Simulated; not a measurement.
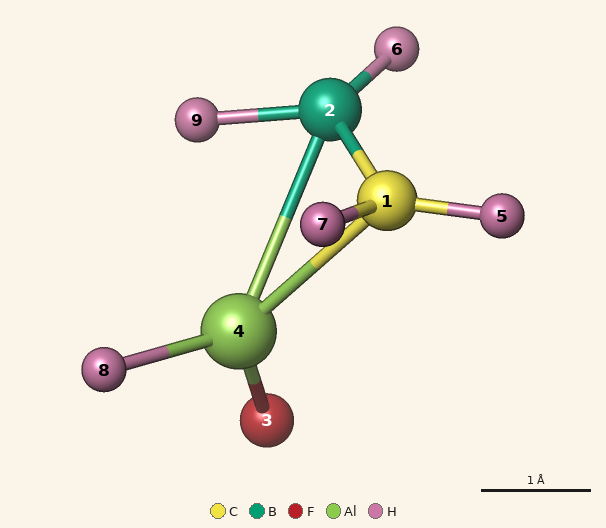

Numbered structure. The geometry was computed by an optimisation with PBE0-D4/def2-TZVP. No frequency run is at hand to confirm it as a minimum.

Which atoms are bonded, and how long are the bonds?

```json
{"bond": "C1–B2", "length (Å)": "1.473"}
{"bond": "C1–Al4", "length (Å)": "2.040"}
{"bond": "C1–H5", "length (Å)": "1.084"}
{"bond": "C1–H7", "length (Å)": "1.099"}
{"bond": "B2–Al4", "length (Å)": "2.224"}
{"bond": "B2–H6", "length (Å)": "1.190"}
{"bond": "B2–H9", "length (Å)": "1.249"}
{"bond": "F3–Al4", "length (Å)": "1.649"}
{"bond": "Al4–H8", "length (Å)": "1.569"}
```

The PBE0-D4/def2-TZVP run behind this (9 atoms in its input) needed 63 s (wall time) on 2 threads of Arm Neoverse V2. The host was shared, so the time is rough. The program was a development build.
